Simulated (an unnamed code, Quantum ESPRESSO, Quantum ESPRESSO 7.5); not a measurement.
**Au(111) with three reversed steps (a thin twin lamella): ballistic transmission**

Aim: the zero-bias transmission with pwcond for this junction: Au(111) with three reversed steps (a thin twin lamella).

Calculated with Quantum ESPRESSO 7.5; plane-wave DFT, PBE, JTH PAW pseudopotentials (cross-check by the unnamed code with PAW datasets).

**1. Set-up**

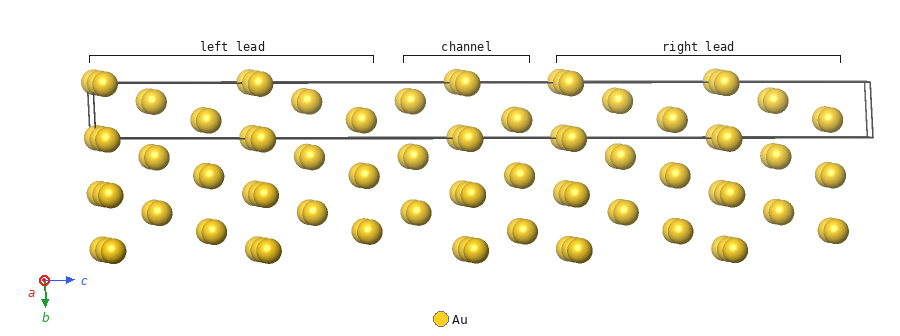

The starting structure, seen from the side, with the c axis across the page (gold yellow). 2×3×1 cells are drawn. Some periodic images of atoms are drawn too.

The cell holds 15 atoms: 15 Au. Cell: a = 2.949 Å, b = 2.949 Å, c = 36.113 Å, α = 90.0°, β = 90.0°, γ = 60.0°. It derives from Au. Regions: left lead, 6 atoms (6 Au); channel, 3 atoms (3 Au); right lead, 6 atoms (6 Au). The structure is stacked along c, and the current runs across the ab planes.

**2. SCF with pw.x**

One periodic cell holds a stretch of lead, the junction and more lead; the atoms stay as built.

The input, scf.in:

```
&control
  prefix = 'scf'
  outdir = './out'
  pseudo_dir = './pseudo'
  calculation = 'scf'
  tprnfor = .true.
/
&system
  ibrav = 0
  nat = 15
  ntyp = 1
  ecutwfc = 45
  ecutrho = 360
  occupations = 'smearing'
  smearing = 'mv'
  degauss = 0.01
/
&electrons
  conv_thr = 1e-07
  mixing_beta = 0.25
  electron_maxstep = 120
  mixing_mode = 'local-TF'
/
ATOMIC_SPECIES
  Au  196.9666  Au.GGA_PBE-JTH.UPF
CELL_PARAMETERS angstrom
  2.94863527754790 0.00000000000000 0.00000000000000
  1.47431763877395 2.55359305685146 0.00000000000000
  0.00000000000000 0.00000000000000 36.11325933781109
ATOMIC_POSITIONS crystal
  Au  0.000000000000 0.000000000000 0.000000000000
  Au  0.333333333000 0.333333333000 0.066666666667
  Au  0.666666667000 0.666666667000 0.133333333333
  Au  0.000000000000 0.000000000000 0.200000000000
  Au  0.333333333000 0.333333333000 0.266666666667
  Au  0.666666667000 0.666666667000 0.333333333333
  Au  0.333333333000 0.333333333000 0.400000000000
  Au  0.000000000000 0.000000000000 0.466666666667
  Au  0.666666667000 0.666666667000 0.533333333333
  Au  0.000000000000 0.000000000000 0.600000000000
  Au  0.333333333000 0.333333333000 0.666666666667
  Au  0.666666667000 0.666666667000 0.733333333333
  Au  0.000000000000 0.000000000000 0.800000000000
  Au  0.333333333000 0.333333333000 0.866666666667
  Au  0.666666667000 0.666666667000 0.933333333333
K_POINTS automatic
  9 9 1 0 0 0
```

Command:

```console
$ OMP_NUM_THREADS=1 mpirun -n 4 pw.x -nk 4 -in scf.in > scf.out
```

The log of the run:

```text
Program PWSCF v.7.5 starts
[citation notice left out]

     Parallel version (MPI & OpenMP), running on       4 processor cores
     Number of MPI processes:                 4
     Threads/MPI process:                     1

     MPI processes distributed on     1 nodes
[...]
Current dimensions of program PWSCF are:
     Max number of different atomic species (ntypx) = 10
     Max number of k-points (npk) =  40000
     Max angular momentum in pseudopotentials (lmaxx) =  4
     file Au.GGA_PBE-JTH.UPF: wavefunction(s)  6S 0S 6P 0P 5D 0D renormalized
     Message from routine setup:
     using ibrav=0 with symmetry is DISCOURAGED, use correct ibrav instead

     K-points division:     npool     =       4
     Subspace diagonalization in iterative solution of the eigenvalue problem:
     a serial algorithm will be used

     G-vector sticks info
     --------------------
     sticks:   dense  smooth     PW     G-vecs:    dense   smooth      PW
     Sum         769     379    121               211673    74745   13075

     Using Slab Decomposition

     bravais-lattice index     =            0
     lattice parameter (alat)  =       5.5721  a.u.
     unit-cell volume          =    1834.9999 (a.u.)^3
     number of atoms/cell      =           15
     number of atomic types    =            1
     number of electrons       =       165.00
     number of Kohn-Sham states=          100
     kinetic-energy cutoff     =      45.0000  Ry
     charge density cutoff     =     360.0000  Ry
     scf convergence threshold =      1.0E-07
     mixing beta               =       0.2500
     number of iterations used =            8  local-TF  mixing
     Exchange-correlation= SLA PW PBX PBC
                           (   1   4   3   4   0   0   0)

     celldm(1)=   5.572113  celldm(2)=   0.000000  celldm(3)=   0.000000
     celldm(4)=   0.000000  celldm(5)=   0.000000  celldm(6)=   0.000000

     crystal axes: (cart. coord. in units of alat)
               a(1) = (   1.000000   0.000000   0.000000 )
               a(2) = (   0.500000   0.866025   0.000000 )
               a(3) = (   0.000000   0.000000  12.247449 )

     reciprocal axes: (cart. coord. in units 2 pi/alat)
               b(1) = (  1.000000 -0.577350  0.000000 )
               b(2) = (  0.000000  1.154701  0.000000 )
               b(3) = (  0.000000  0.000000  0.081650 )

     PseudoPot. # 1 for Au read from file:
     ./pseudo/Au.GGA_PBE-JTH.UPF
     Pseudo is Projector augmented-wave + core cor, Zval = 11.0
     Generated using ATOMPAW code
     Shape of augmentation charge: SINC**2
     Using radial grid of 1127 points,  6 beta functions with:
                l(1) =   0
                l(2) =   0
                l(3) =   1
                l(4) =   1
                l(5) =   2
                l(6) =   2
     Q(r) pseudized with 0 coefficients

     atomic species   valence    mass     pseudopotential
     Au               11.00   196.96660     Au( 1.00)

      6 Sym. Ops. (no inversion) found

   Cartesian axes

     site n.     atom                  positions (alat units)
         1        Au     tau(   1) = (   0.0000000   0.0000000   0.0000000  )
         2        Au     tau(   2) = (   0.5000000   0.2886751   0.8164966  )
         3        Au     tau(   3) = (   1.0000000   0.5773503   1.6329932  )
         4        Au     tau(   4) = (   0.0000000   0.0000000   2.4494897  )
         5        Au     tau(   5) = (   0.5000000   0.2886751   3.2659863  )
         6        Au     tau(   6) = (   1.0000000   0.5773503   4.0824829  )
         7        Au     tau(   7) = (   0.5000000   0.2886751   4.8989795  )
         8        Au     tau(   8) = (   0.0000000   0.0000000   5.7154761  )
         9        Au     tau(   9) = (   1.0000000   0.5773503   6.5319726  )
        10        Au     tau(  10) = (   0.0000000   0.0000000   7.3484692  )
        11        Au     tau(  11) = (   0.5000000   0.2886751   8.1649658  )
        12        Au     tau(  12) = (   1.0000000   0.5773503   8.9814624  )
        13        Au     tau(  13) = (   0.0000000   0.0000000   9.7979590  )
        14        Au     tau(  14) = (   0.5000000   0.2886751  10.6144556  )
        15        Au     tau(  15) = (   1.0000000   0.5773503  11.4309521  )

     number of k points=    12  Marzari-Vanderbilt smearing, width (Ry)=  0.0100
                       cart. coord. in units 2pi/alat
        k(    1) = (   0.0000000   0.0000000   0.0000000), wk =   0.0246914
        k(    2) = (   0.0000000   0.1283001   0.0000000), wk =   0.1481481
        k(    3) = (   0.0000000   0.2566001   0.0000000), wk =   0.1481481
        k(    4) = (   0.0000000   0.3849002   0.0000000), wk =   0.1481481
        k(    5) = (   0.0000000   0.5132002   0.0000000), wk =   0.1481481
        k(    6) = (   0.1111111   0.1924501   0.0000000), wk =   0.1481481
        k(    7) = (   0.1111111   0.3207501   0.0000000), wk =   0.2962963
        k(    8) = (   0.1111111   0.4490502   0.0000000), wk =   0.2962963
        k(    9) = (   0.1111111  -0.5773503   0.0000000), wk =   0.1481481
        k(   10) = (   0.2222222   0.3849002   0.0000000), wk =   0.1481481
        k(   11) = (   0.2222222  -0.6415003   0.0000000), wk =   0.2962963
        k(   12) = (   0.3333333  -0.5773503   0.0000000), wk =   0.0493827

     Dense  grid:   211673 G-vectors     FFT dimensions: (  36,  36, 432)

     Smooth grid:    74745 G-vectors     FFT dimensions: (  24,  24, 300)

     Estimated max dynamical RAM per process >     409.15 MB

     Estimated total dynamical RAM >       1.45 GB

     Initial potential from superposition of free atoms

     starting charge     164.9984, renormalised to     165.0000
     Starting wfcs are  270 randomized atomic wfcs
     Checking if some PAW data can be deallocated...

     total cpu time spent up to now is        7.4 secs

     per-process dynamical memory:   195.7 Mb

     Self-consistent Calculation

     iteration #  1     ecut=    45.00 Ry     beta= 0.25
     Davidson diagonalization with overlap
     ethr =  1.00E-02,  avg # of iterations =  2.3

     Threshold (ethr) on eigenvalues was too large:
     Diagonalizing with lowered threshold

     Davidson diagonalization with overlap
     ethr =  3.67E-04,  avg # of iterations =  5.1

     total cpu time spent up to now is       24.5 secs

     total energy              =  -11627.22165206 Ry
     estimated scf accuracy    <       0.75806662 Ry

     iteration #  2     ecut=    45.00 Ry     beta= 0.25
[...]
total energy              =  -11627.00180312 Ry
[...]
10.4451  10.4451  10.5086  10.5086  10.5154  10.5154  10.5454  10.5454
    10.5529  10.5529  10.5799  10.5799  10.6291  10.6291  11.0515  11.0547
    11.5417  11.5417  11.5474  11.5474  11.6375  11.6375  11.6427  11.6427
    11.6648  11.6648  11.6899  11.6899  11.7803  11.7803  11.9548  11.9548
    11.9639  11.9639  12.2257  12.2257  12.2945  12.2945  12.3393  12.3406
    12.5362  12.5362  12.5573  12.5573  12.7019  12.7019  12.7243  12.7243
    13.7218  13.7329  17.7975  17.8026  19.7493  19.7515  22.2219  22.2307
    24.8595  24.8643  27.4401  27.4777

          k = 0.0000 0.1283 0.0000 (  9261 PWs)   bands (ev):

     5.8279   5.9678   5.9738   6.3799   6.3844   7.0021   7.0042   7.6651
     7.6735   8.0798   8.0971   8.1944   8.2083   8.2112   8.2206   9.8490
     9.9230   9.9296   9.9786   9.9928  10.0419  10.1113  10.1250  10.1317
    10.1755  10.1876  10.2033  10.2322  10.2936  10.3332  10.3736  10.4391
    10.4503  10.4917  10.5016  10.5036  10.5155  10.5171  10.5268  10.5318
    10.5438  10.5639  10.5781  10.5839  10.6112  10.6252  10.6493  10.6610
    10.6831  10.6857  10.7103  10.7405  10.7524  10.7689  10.7868  10.8398
    11.1360  11.2405  11.3137  11.3352  11.3766  11.3779  11.4627  11.5049
    11.5478  11.5893  11.6329  11.6902  11.6928  11.7342  11.7781  11.7789
    11.8235  11.9306  12.0287  12.0953  12.1229  12.1604  12.4134  12.4429
    12.4603  12.6670  12.6770  12.7622  12.7653  13.0109  13.7249  13.8336
    15.0054  15.0133  17.8608  17.8917  19.9221  19.9599  22.4118  22.4360
    25.0514  25.0591  27.5962  27.6808

          k = 0.0000 0.2566 0.0000 (  9314 PWs)   bands (ev):

     6.7948   6.8927   6.9357   7.2250   7.2872   7.7574   7.7903   8.3149
     8.3830   8.6133   8.7044   8.7741   8.8069   8.8731   8.9331   9.3089
     9.4164   9.4964   9.5630   9.6742   9.7500   9.7864   9.8147   9.8494
     9.8789   9.9099   9.9516  10.0129  10.0510  10.1198  10.2635  10.3683
    10.4110  10.4633  10.4841  10.5206  10.5653  10.6011  10.6015  10.6200
    10.6467  10.6595  10.7221  10.7253  10.7422  10.7827  10.8228  10.9091
    10.9123  10.9794  11.0125  11.0594  11.0768  11.0953  11.1352  11.1661
    11.1940  11.2727  11.3074  11.3661  11.3665  11.3834  11.3902  11.4149
    11.4626  11.5243  11.5918  11.6997  11.7443  11.8631  11.8636  11.9244
    11.9842  12.0324  12.0975  12.2972  12.3612  12.4437  12.5799  12.6094
    12.6487  12.7754  12.8062  13.1433  13.6301  13.9944  14.9599  15.0572
    16.4675  16.6172  18.2866  18.5725  20.4444  20.7429  22.8491  22.9765
    24.5327  24.8821  25.0137  25.1803

          k = 0.0000 0.3849 0.0000 (  9316 PWs)   bands (ev):

     7.7631   7.8183   7.9096   8.0006   8.1667   8.2348   8.3362   8.4066
     8.4681   8.5151   8.6361   8.7254   8.7844   8.8176   8.8827   8.9276
     9.0002   9.0501   9.1395   9.1708   9.3788   9.5425   9.6084   9.7917
     9.9380   9.9948  10.1573  10.3199  10.3704  10.3932  10.4195  10.4442
    10.4603  10.4618  10.5122  10.5269  10.5724  10.6629  10.6993  10.7444
    10.7834  10.8206  10.9398  10.9997  11.0439  11.1156  11.1849  11.1899
    11.3516  11.4930  11.5587  11.6057  11.6625  11.7707  11.8838  11.8944
    11.9788  12.0532  12.0967  12.1091  12.1519  12.1598  12.1661  12.1681
    12.1886  12.2071  12.2105  12.2164  12.2360  12.2447  12.3157  12.3189
    12.3322  12.3958  12.4149  12.4220  12.4781  12.6541  12.6824  12.8424
    12.8582  12.9202  13.1883  13.9470  14.5697  15.0797  16.1444  16.2508
    17.4899  17.7768  19.3331  19.9788  20.5776  20.7180  20.8045  21.0709
    21.2741  21.4886  21.8649  22.3720

          k = 0.0000 0.5132 0.0000 (  9374 PWs)   bands (ev):

     7.9430   7.9993   8.0935   8.1728   8.2318   8.2916   8.3011   8.3932
     8.4324   8.4970   8.5043   8.5295   8.5700   8.5985   8.6332   8.6856
     8.7403   8.7744   8.8530   8.9342   9.1503   9.3169   9.5899   9.6633
     9.9174  10.0642  10.1311  10.1373  10.2368  10.2873  10.3279  10.3491
    10.4889  10.5259  10.5467  10.6414  10.7900  10.8014  10.8558  10.8839
    11.2275  11.2411  11.2667  11.3005  11.4238  11.4862  11.7554  11.8001
    12.0003  12.0783  12.2551  12.2638  12.2995  12.3359  12.5600  12.6135
    12.6350  12.6591  12.6691  12.6781  12.6855  12.6979  12.7099  12.7100
    12.7407  12.7489  12.7861  12.8046  12.8136  12.8340  12.8638  12.8883
    12.8986  12.9411  12.9806  13.4330  13.7323  13.7986  14.0499  14.2199
    14.3125  14.3664  14.7048  15.1714  15.7524  16.4247  16.8695  17.1095
    17.1848  17.2860  17.5227  17.7990  18.1460  18.1904  18.5648  19.1660
    19.4564  19.4932  19.7473  20.2219

          k = 0.1111 0.1925 0.0000 (  9290 PWs)   bands (ev):

     6.5011   6.6285   6.6333   7.0055   7.0058   7.5788   7.5803   8.2243
     8.2244   8.6315   8.6377   8.6971   8.6991   8.7089   8.7160   9.5871
     9.6039   9.6550   9.6734   9.7623   9.7950   9.8157   9.8353   9.8736
     9.9018   9.9333   9.9439   9.9596  10.0062  10.0442  10.1161  10.1651
    10.3550  10.3735  10.4023  10.4076  10.4895  10.5957  10.6225  10.6414
    10.6602  10.6634  10.6726  10.6907  10.7598  10.7732  10.8022  10.8405
    10.8477  10.8625  10.9921  10.9959  11.0472  11.0675  11.0837  11.0923
    11.1877  11.1981  11.2425  11.2754  11.2943  11.3352  11.3746  11.3774
    11.3979  11.4074  11.5069  11.6516  11.6601  11.8699  11.8862  11.9230
    11.9347  11.9737  12.1295  12.1594  12.3197  12.3224  12.4917  12.5044
    12.6069  12.6215  12.8814  12.8977  13.6153  13.6240  14.7124  14.7132
    16.1929  16.1983  18.1925  18.1995  20.3724  20.3729  22.7931  22.7947
    25.2809  25.2857  26.9288  27.0092

[...]
the Fermi energy is    14.7353 ev

!    total energy              =  -11627.12415068 Ry
     total all-electron energy =    -11627.124151 Ry
     estimated scf accuracy    <       0.00000002 Ry
     smearing contrib. (-TS)   =      -0.00007888 Ry
     internal energy E=F+TS    =  -11627.12407180 Ry

     The total energy is F=E-TS. E is the sum of the following terms:
     one-electron contribution =     172.02645668 Ry
     hartree contribution      =     117.70732483 Ry
     xc contribution           =    -167.12912087 Ry
     ewald contribution        =   -1056.00431946 Ry
     one-center paw contrib.   =  -10693.72441298 Ry

     convergence has been achieved in  18 iterations

     Forces acting on atoms (cartesian axes, Ry/au):

     atom    1 type  1   force =     0.00000000    0.00000000    0.00005365
     atom    2 type  1   force =     0.00000000    0.00000000   -0.00008505
     atom    3 type  1   force =     0.00000000    0.00000000   -0.00004159
     atom    4 type  1   force =     0.00000000    0.00000000    0.00007345
     atom    5 type  1   force =     0.00000000    0.00000000   -0.00121931
     atom    6 type  1   force =     0.00000000    0.00000000   -0.00106986
     atom    7 type  1   force =     0.00000000    0.00000000    0.00154522
     atom    8 type  1   force =     0.00000000    0.00000000   -0.00149606
     atom    9 type  1   force =     0.00000000    0.00000000    0.00106961
     atom   10 type  1   force =     0.00000000    0.00000000    0.00115244
     atom   11 type  1   force =     0.00000000    0.00000000   -0.00012128
     atom   12 type  1   force =     0.00000000    0.00000000    0.00002215
     atom   13 type  1   force =     0.00000000    0.00000000    0.00006198
     atom   14 type  1   force =     0.00000000    0.00000000    0.00000741
     atom   15 type  1   force =     0.00000000    0.00000000    0.00004725

     Total force =     0.003125     Total SCF correction =     0.000517
     SCF correction compared to forces is large: reduce conv_thr to get better values

[...]
=------------------------------------------------------------------------------=
   JOB DONE.
=------------------------------------------------------------------------------=
```

Elapsed: 4.3 min, on 4 MPI ranks of Arm Neoverse V2, shared host; peak memory 1.5 GiB.

This step gave:

| Property | Result |
| --- | --- |
| free energy | -158195.0831 eV |
| Fermi energy | 14.74 eV |

The program's own clock; routines nest. Time by routine:

```
     routine  wall time (s)  calls
       PWSCF          259.1      1
   electrons          249.8      1
     c_bands          217.3     19
     cegterg          193.6     57
       h_psi          100.5    408
        fftw          59.42  56458
    vloc_psi          58.98    408
      calbec          25.84    477
  add_vuspsi          20.41    408
       s_psi           20.4    408
h_psi:calbec          20.39    408
    sum_band          15.46     19
     PAW_pot            9.2     19
    init_run           7.32      1
```

The run needed 18 iterations to bring the estimated error under 1e-07 Ry; the largest force on any atom, held or free, is 0.04 eV/Å.

(Continued in part 2 of 3.)

[Logs are printed without paths, hosts, clocks, repeated set-up lines and the standing remarks that a program may print on its own settings, such as how far it seeks lower states.]

[Hosts, paths, dates, database ids (printed as entryN), source tags and the programs' standing remarks are cut or masked in the printed files.]

[Maps of the electrostatic potential energy from the unnamed code leave out the sawtooth potential of an applied field or a dipole correction, so their vacuum need not be flat; planar profiles and work functions include it.]
